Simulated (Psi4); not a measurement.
**Run report: InCl₃, single-point calculation**

The run: single-point calculation of InCl₃, multiplicity 3, SMILES [Cl][In]([Cl])[Cl]. Method and program: OMP2/def2-SVP, UHF (Psi4 1.11).

The run did not end well. The geometry is that of the parent species in another charge or spin state. The geometry comes from this level: PBE0-D4/def2-TZVP.

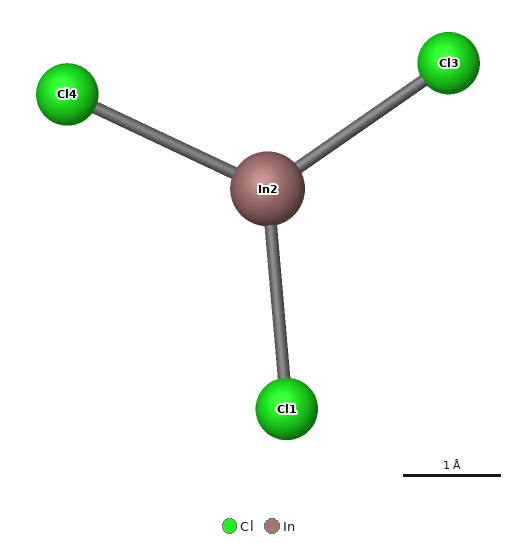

*The structure as given in the input (ball-and-stick view, seen on its broad side; atoms are numbered from 1 in the order of the input). Sticks mark near contacts.*

Bond lengths as drawn: Cl–In 2.29 Å.

What the run reported

```json
{"quantity": "outcome", "value": "stopped at the time limit"}
{"quantity": "hardware", "value": "1 thread of Intel Xeon @ 2.50GHz (Skylake/Cascade Lake), 189 GiB of memory available, shared host"}
{"quantity": "wall time", "value": "11 min (CPU time 5.5 min; the host was busy)"}
{"quantity": "peak memory", "value": "0.32 GiB"}
```

What went wrong

The run was cut off by its time limit, so the output is incomplete.

The input (cl3in.json)
```
{
 "schema_name": "qcschema_input",
 "schema_version": 1,
 "molecule": {
  "schema_name": "qcschema_molecule",
  "schema_version": 2,
  "symbols": ["Cl", "In", "Cl", "Cl"],
  "geometry": [-0.38342543, 0.98549217, 4.18309775, 0.02721206, -0.02796795, -0.01001555, 1.91977277, -3.7514843, -1.16274848, -1.45886857, 2.68019856, -3.04850618],
  "molecular_charge": 0,
  "molecular_multiplicity": 3,
  "fix_symmetry": "c1",
  "fix_com": true,
  "fix_orientation": true
 },
 "driver": "energy",
 "model": {
  "method": "omp2",
  "basis": "def2-SVP"
 },
 "keywords": {
  "reference": "uhf",
  "puream": true,
  "e_convergence": 1e-09,
  "d_convergence": 1e-08,
  "scf_type": "pk",
  "num_frozen_docc": 19,
  "maxiter": 100
 }
}
```

Launched with:
```bash
psi4 --qcschema cl3in.json -n 1 --memory 2200MB
```

File result.json
```
{
 "driver": "energy",
 "model": {
  "method": "omp2",
  "basis": "def2-SVP"
 }
}
```
